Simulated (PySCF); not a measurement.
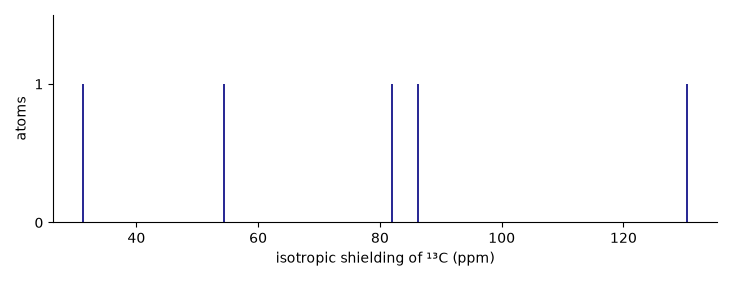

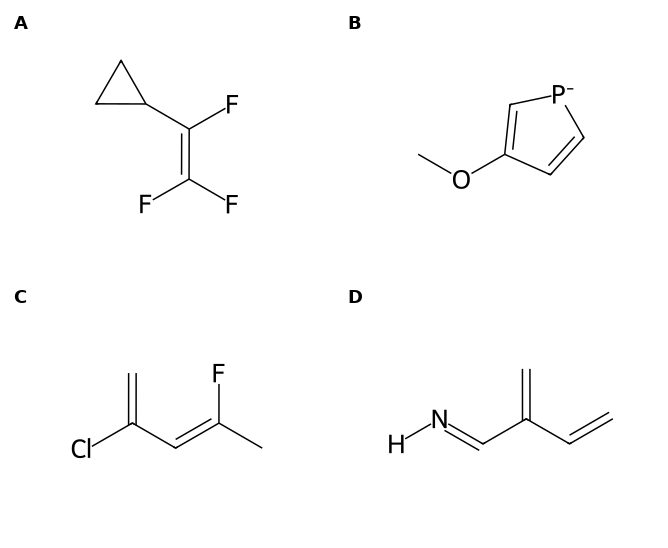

The sticks are computed shieldings of one of the molecules, for one fixed geometry (GFN2-xTB) with near-equal lines merged to their mean. Low shielding means a high chemical shift. Method: GIAO PBE0/pcSseg-1 NMR shielding, non-relativistic, gas phase (PySCF 2.14.0).

**Which molecule gives this pattern?**

B, `COc1cc[p-]c1`. Its 5 C atoms give lines at 31.3, 54.3, 82.0, 86.2, 130.4 ppm.

The geometry is semi-empirical. Around P such bond lengths and angles can be off by a tenth of an ångström or more and by several degrees, and values that hang on the shape move with them.

Cost: 4 timed runs behind this (PBE0/pcSseg-1 NMR shielding; inputs of 13 atoms) needed 12 to 51 s of wall time each, on one thread (processor not recorded).
